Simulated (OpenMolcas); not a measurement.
**C4H8S (tetrahydrothiophene), step by step**

Wanted: the energy (HF/ANO-RCC-VDZP), then the vertical excitations (CASSCF(6,6)/ANO-RCC-VDZP), then a calculation of the kind “spin-orbit” (CASSCF(6,6)/ANO-RCC-VDZP), then the vertical excitations (CASPT2(6,6)/ANO-RCC-VDZP), then the vertical excitations (MC-PDFT[ftPBE](6,6)/ANO-RCC-VDZP), then the vertical excitations (CASPT2(6,6)/ANO-RCC-VDZP) of C4H8S (tetrahydrothiophene). 

The calculation is run with OpenMolcas 26.06.

2 further runs of the same task are left out: 2 set aside as unsound or not needed.

### Step 1. The molecule

The species is C4H8S (13 atoms), meant as a singlet with charge 0. SMILES: `C1CCSC1`. Geometry: relaxed at PBE0-D4/def2-TZVP. This is one conformer, not always the lowest.

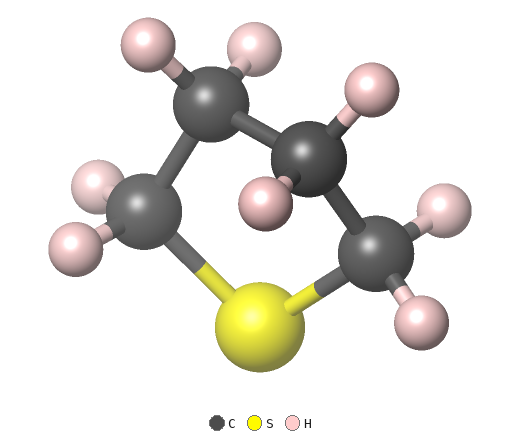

Viewed from a chosen angle; carbon dark grey, sulfur yellow, hydrogen pink.

### Step 2. A single-point energy at HF/ANO-RCC-VDZP (DKH2, RICD fitting) (run 1)

Input file input.xyz:

```xyz
13

C     -0.382510     0.819340     0.512500
C      0.117980    -0.573980     0.858310
C      1.070320    -0.974870    -0.256820
S      0.347160    -0.320760    -1.796440
C     -0.840130     0.761430    -0.936050
H     -1.192440     1.144460     1.171070
H      0.436210     1.538790     0.611380
H     -0.725900    -1.270090     0.889670
H      0.612810    -0.607020     1.832710
H      2.059810    -0.536820    -0.108390
H      1.181200    -2.055990    -0.345530
H     -0.842330     1.741010    -1.415000
H     -1.842190     0.334490    -1.017400
```

Input file step1.input:

```
&GATEWAY
 COORD
 input.xyz
 BASIS
 ANO-RCC-VDZP
 GROUP
 NoSym
 RICD

&SEWARD

&SCF
 PRORBITALS
 1 2
```

The run is started by

```bash
$ export MOLCAS_MEM=1860
$ pymolcas step1.input > step1.log
```

The log of the run:

```text
--- Start Module: gateway ---
[...]
--- Stop Module: gateway /rc=_RC_ALL_IS_WELL_ ---
--- Start Module: seward ---
[...]
      Basis functions          114
--- Stop Module: seward /rc=_RC_ALL_IS_WELL_ ---
[...]
--- Start Module: scf ---
[...]
       Convergence after  11 Iterations
[...]
::    Total SCF energy                               -554.8691675154
[...]
      Total spin, S                                     0.0000000000
[...]
      Total electronic charge=   48.000000
      Total            charge=   -0.000000
[...]
      Dipole Moment (debye):
      Origin of the operator (angstrom)=    0.1178   -0.1088   -0.6096
                   X= -4.1425E-01               Y=  3.8245E-01               Z=  2.1428E+00           Total=  2.2157E+00
      Quadrupole Moment (debye*angstrom):
[...]
--- Stop Module: scf /rc=_RC_ALL_IS_WELL_ ---
[...]
```

Wall time 6.6 s (1 thread of Intel Xeon 6975P-C (Granite Rapids), shared host); peak memory 0.082 GiB.

### Step 3. The excited states at CASSCF(6,6)/ANO-RCC-VDZP (DKH2, RICD fitting, 3 states averaged) (run 2)

input.xyz is that of step 2.

Input file step2.input:

```
&GATEWAY
  Coord
  input.xyz
  Basis
  ANO-RCC-VDZP
  Group
  NoSym
  RICD

&SEWARD

&RASSCF
  FileOrb
  $CurrDir/step1.ScfOrb
  Spin
  1
  Nactel
  6 0 0
  Inactive
  21
  Ras2
  6
  CIRoot
  3 3 1
  OrbListing
  NoCore
```

The run is started by

```bash
$ export MOLCAS_MEM=1860
$ pymolcas step2.input > step2.log
```

The log of the run:

```text
--- Start Module: gateway ---
[...]
--- Stop Module: gateway /rc=_RC_ALL_IS_WELL_ ---
--- Start Module: seward ---
[...]
      Basis functions          114
--- Stop Module: seward /rc=_RC_ALL_IS_WELL_ ---
[...]
--- Start Module: rasscf ---
[...]
      Number of active orbitals                  6
[...]
      Spin quantum number                      0.0
[...]
      Active orbitals                            6
[...]
      Number of CSFs                           175
[...]
      Number of root(s) required                 3
[...]
      Convergence after 64 iterations
[...]
      printout of CI-coefficients larger than  0.05 for root  1
      energy=    -554.881396
      conf/sym  111111     Coeff  Weight
             1  222000  -0.98876 0.97765
             9  u220d0   0.06143 0.00377
            16  220002   0.08633 0.00745
            31  202020   0.06213 0.00386
            43  022020   0.05638 0.00318
[...]
      Natural orbitals and occupation numbers for root  1
      sym 1:   1.990063   1.988681   1.983933   0.000193   0.017262   0.019868
      Natural orbitals and occupation numbers for root  2
      sym 1:   1.998142   1.979048   0.994139   0.000171   1.006391   0.022109
      Natural orbitals and occupation numbers for root  3
      sym 1:   1.987746   1.980870   1.000033   1.000019   0.015941   0.015390
      ************************************************************************************************************************
      *                                                    Final results                                                     *
[...]
::    RASSCF root number  1 Total energy:   -554.88139582
::    RASSCF root number  2 Total energy:   -554.67731189
::    RASSCF root number  3 Total energy:   -554.66244760
[...]
      Total electronic charge=   48.000000
      Total            charge=   -0.000000
[...]
      Dipole Moment (debye):
      Origin of the operator (angstrom)=    0.1178   -0.1088   -0.6096
                   X=  5.4288E-01               Y= -4.8931E-01               Z= -2.7675E+00           Total=  2.8624E+00
      Quadrupole Moment (debye*angstrom):
[...]
--- Stop Module: rasscf /rc=_RC_ALL_IS_WELL_ ---
[...]
```

Run time: 28 s. Hardware: 1 thread of Intel Xeon 6975P-C (Granite Rapids), shared host; peak memory 0.082 GiB.

The roots found:

```tsv
excited state	energy (eV)
1	5.553
2	5.958
```

### Step 4. A calculation of the kind “spin-orbit” at CASSCF(6,6)/ANO-RCC-VDZP (DKH2, RICD fitting, 3 states averaged, second multiplicity 3, second roots 3) (run 3)

input.xyz is that of step 3.

Input file step3.inp:

```
* C4H8S CASSCF

&GATEWAY
  Coord
  input.xyz
  Basis
  ANO-RCC-VDZP
  Group
  NoSym
  RICD
  AMFI
  AngMom
  0.0 0.0 0.0

&SEWARD

&RASSCF
  FileOrb
  $CurrDir/step2.RasOrb
  Spin
  1
  Nactel
  6 0 0
  Inactive
  21
  Ras2
  6
  CIRoot
  3 3 1
  OrbListing
  NoCore
>>> COPY $Project.JobIph JOB001

&RASSCF
  FileOrb
  $CurrDir/step2.RasOrb
  Spin
  3
  Nactel
  6 0 0
  Inactive
  21
  Ras2
  6
  CIRoot
  3 3 1
  OrbListing
  NoCore
>>> COPY $Project.JobIph JOB002

&RASSI
  NrOfJobIphs
  2 all
  SpinOrbit
  SOCoupling
  10
```

The run is started by

```bash
$ export MOLCAS_MEM=1860
$ pymolcas step3.inp > step3.log
```

The log of the run:

```text
--- Start Module: gateway ---
[...]
--- Stop Module: gateway /rc=_RC_ALL_IS_WELL_ ---
[...]
      Basis functions          114
[...]
      Number of active orbitals                  6
[...]
      Spin quantum number                      0.0
[...]
      Active orbitals                            6
[...]
      Number of CSFs                           175
[...]
      Number of root(s) required                 3
[...]
      Convergence after  4 iterations
[...]
      printout of CI-coefficients larger than  0.05 for root  1
      energy=    -554.881394
      conf/sym  111111     Coeff  Weight
             1  222000  -0.98876 0.97765
             9  u220d0   0.06143 0.00377
            16  220002   0.08632 0.00745
            31  202020   0.06212 0.00386
            43  022020   0.05638 0.00318
[...]
      Natural orbitals and occupation numbers for root  1
      sym 1:   1.990063   1.988682   1.983936   0.000193   0.017261   0.019864
      Natural orbitals and occupation numbers for root  2
      sym 1:   1.998142   1.979049   0.994145   0.000171   1.006385   0.022108
      Natural orbitals and occupation numbers for root  3
      sym 1:   1.987747   1.980871   1.000042   1.000011   0.015940   0.015389
      ************************************************************************************************************************
      *                                                    Final results                                                     *
[...]
::    RASSCF root number  1 Total energy:   -554.88139441
::    RASSCF root number  2 Total energy:   -554.67731336
[...]
      Convergence after 63 iterations
[...]
      Natural orbitals and occupation numbers for root  1
      sym 1:   1.979037   1.992242   0.999966   0.022716   1.000538   0.005502
      Natural orbitals and occupation numbers for root  2
      sym 1:   1.986536   1.975666   1.000541   0.998312   0.030616   0.008329
      Natural orbitals and occupation numbers for root  3
      sym 1:   1.971482   1.014751   1.985089   0.032849   0.987830   0.007999
      ************************************************************************************************************************
      *                                                    Final results                                                     *
[...]
      Total electronic charge=   48.000000
      Total            charge=   -0.000000
[...]
::    SO-RASSI State    9     Total energy:    -554.66244748754809
::    SO-RASSI State   10     Total energy:    -554.62256498481361
::    SO-RASSI State   11     Total energy:    -554.62256395309248
::    SO-RASSI State   12     Total energy:    -554.62256308252995
   Eigenvalues of complex Hamiltonian:
   -----------------------------------
  (Shifted by EMIN (a.u.) =       -554.8813944080)
 SO State       Relative EMIN(au)   Rel lowest level(eV)    D:o, cm**(-1)
     1            -0.0000040996        0.0000000000              0.0000
     2             0.1793704329        4.8810296861          39368.1594
     3             0.1793720170        4.8810727927          39368.5071
     4             0.1793755600        4.8811692005          39369.2847
     5             0.2040698675        5.5531355414          44789.0587
     6             0.2145687287        5.8388241080          47093.2924
     7             0.2145693938        5.8388422072          47093.4384
     8             0.2145710942        5.8388884777          47093.8116
     9             0.2189469205        5.9579607756          48054.1944
    10             0.2588294232        7.0432189620          56807.3920
    11             0.2588304549        7.0432470365          56807.6184
[...]
```

It took 32 s on 1 thread of Intel Xeon 6975P-C (Granite Rapids), shared host; peak memory 0.082 GiB.

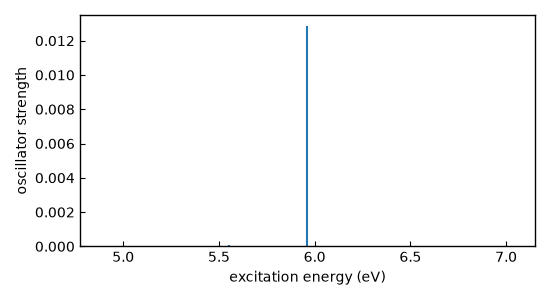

Vertical excitations as sticks.

The roots found:

```tsv
excited state	energy (eV)	strength	label
1	4.881	0.0000	triplet
2	5.553	0.0001	singlet
3	5.839	0.0000	triplet
4	5.958	0.0129	singlet
5	7.043	0.0000	triplet
```

### Step 5. The vertical excitations at CASPT2(6,6)/ANO-RCC-VDZP (DKH2, RICD fitting, ipea shift 0.25 Eh, pt2 variant MS, real shift 0.3 Eh, 3 states averaged) (run 4)

input.xyz is that of step 4.

Input file step4.inp:

```
* C4H8S CASPT2

&GATEWAY
  Coord = input.xyz
  Basis = ANO-RCC-VDZP
  Group = NoSym
  RICD

&SEWARD

&RASSCF
  FileOrb = $CurrDir/step2.RasOrb
  Spin = 1
  Nactel = 6 0 0
  Inactive = 21
  Ras2 = 6
  CIRoot = 3 3 1
  OrbListing = NoCore

&CASPT2
  Multistate = all
  Shift = 0.3
  Properties
```

The run is started by

```bash
$ export MOLCAS_MEM=1860
$ pymolcas step4.inp > step4.log
```

The log of the run:

```text
--- Start Module: gateway ---
[...]
--- Stop Module: gateway /rc=_RC_ALL_IS_WELL_ ---
[...]
      Basis functions          114
[...]
--- Start Module: rasscf ---
[...]
      Number of active orbitals                  6
[...]
      Spin quantum number                      0.0
[...]
      Active orbitals                            6
[...]
      Number of CSFs                           175
[...]
      Number of root(s) required                 3
[...]
      Convergence after  4 iterations
[...]
      printout of CI-coefficients larger than  0.05 for root  1
      energy=    -554.881394
      conf/sym  111111     Coeff  Weight
             1  222000  -0.98876 0.97765
             9  u220d0   0.06143 0.00377
            16  220002   0.08632 0.00745
            31  202020   0.06212 0.00386
            43  022020   0.05638 0.00318
[...]
      Natural orbitals and occupation numbers for root  1
      sym 1:   1.990063   1.988682   1.983936   0.000193   0.017261   0.019864
      Natural orbitals and occupation numbers for root  2
      sym 1:   1.998142   1.979049   0.994145   0.000171   1.006385   0.022108
      Natural orbitals and occupation numbers for root  3
      sym 1:   1.987747   1.980871   1.000042   1.000011   0.015940   0.015389
      ************************************************************************************************************************
      *                                                    Final results                                                     *
[...]
::    RASSCF root number  1 Total energy:   -554.88139441
::    RASSCF root number  2 Total energy:   -554.67731336
[...]
--- Stop Module: rasscf /rc=_RC_ALL_IS_WELL_ ---
[...]
--- Start Module: caspt2 ---
[...]
      Total electronic charge=   48.000000
      Total            charge=   -0.000000
[...]
      Dipole Moment (debye):
      Origin of the operator (angstrom)=    0.1178   -0.1088   -0.6096
                   X=  4.2029E-01               Y= -3.7873E-01               Z= -2.1487E+00           Total=  2.2219E+00
      Quadrupole Moment (debye*angstrom):
[...]
::    CASPT2 Root  3     Total energy:   -555.36581874
[...]
::    MS-CASPT2 Root  1     Total energy:   -555.57789837
::    MS-CASPT2 Root  2     Total energy:   -555.37810718
::    MS-CASPT2 Root  3     Total energy:   -555.36581874
[...]
--- Stop Module: caspt2 /rc=_RC_ALL_IS_WELL_ ---
[...]
```

Run time: 18 s. Hardware: 1 thread of Intel Xeon 6975P-C (Granite Rapids), shared host; peak memory 0.12 GiB.

The roots found:

```tsv
excited state	energy (eV)
1	5.437
2	5.771
```

(Continued in part 2 of 2.)
